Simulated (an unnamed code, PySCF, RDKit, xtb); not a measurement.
**AlN2H5F+: a search for the lowest isomer**

Only the formula AlN2H5F+ is given (charge +1). Aim: find the structure of lowest free energy at 298.15 K, then its properties.

The funnel: GFN2-xTB relaxations, single points with a density functional, relaxations at B3LYP-D3(BJ)/6-311G**, harmonic vibrations, and a last energy at a higher level. All values are calculated.

8 further runs of the same task are left out: 8 set aside as unsound or not needed.

## 1. Drawing up candidates

All bonding patterns within simple valence rules are listed by program: one Lewis structure each, at most two rings and one unusual centre or charged pair. O–O, O–halogen and N–halogen bonds and N–N–N chains are not drawn. That gives 5 candidates.

| label | SMILES | spin |
| --- | --- | --- |
| c260 | N[NH2+][AlH][F] | singlet |
| c409 | [NH2+]=[NH+][AlH2-][F] | singlet |
| c452 | [F][AlH-]1[NH2+][NH2+]1 | singlet |
| c776 | [NH2][Al]([NH3+])[F] | singlet |
| c834 | [NH3+][NH][AlH][F] | singlet |

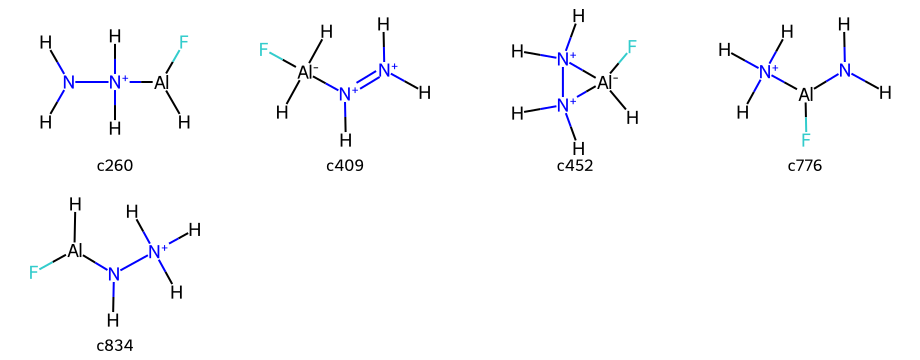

Structural formulas of the candidates.

Candidates are built by distance geometry, with a force field where one applies, in up to four conformers (letters a to d). 8 starts with atoms placed at random are added, to find patterns that the rules miss.

**Question.** With final energies at CCSD(T)/def2-TZVP, which structure will this search put lowest in free energy, and by what margin?

| quantity | value |
| --- | --- |
| lowest structure found | [NH2][Al]([NH3+])[F], singlet, C1 |
| next finalist | [F][AlH-]1[NH2+][NH2+]1, singlet, 54.3 kcal/mol higher in G |
| share at equilibrium, among the finalists | 100.0 % |
| harmonic wavenumbers, lowest and highest (B3LYP-D3(BJ)/6-311G**) | 11i and 3646 cm⁻¹ |
| rotational constants, same geometry | 0.2066, 0.1751, 0.09625 cm⁻¹ |
| HOMO energy (PBE0/def2-TZVPD) | -12.77 eV |
| LUMO energy (PBE0/def2-TZVPD) | -6.04 eV |
| HOMO–LUMO gap (PBE0/def2-TZVPD) | 6.74 eV |
| lowest excitation (TD-PBE0/def2-SVPD) | 5.52 eV (f = 0.049) |
| strongest of the states computed, same level | 6.98 eV (f = 0.105) |
| lowest triplet excitation, same level, Tamm-Dancoff | 5.05 eV |
| vertical ionisation energy | 15.31 eV |
| vertical recombination energy (electron added) | 4.54 eV |
| vertical triplet less singlet | +5.15 eV |

`[NH2][Al]([NH3+])[F]` comes out lowest. Among the finalists first place is clear (54.3 kcal/mol); structures outside the list aren't covered. GFN2-xTB, HF/STO-3G, r2SCAN-D4/def2-SVP, B3LYP-D3(BJ)/6-311G**, HF/def2-TZVP and MP2/def2-TZVP already put its bonding pattern lowest among the structures in one piece. Lowest found is not proven lowest: the search is finite, and each finalist counts with one conformer. Patterns outside the rules of the enumeration were met only by chance.

Hardware: 2 threads of Arm Neoverse V2. One program was a development build of the unnamed code.
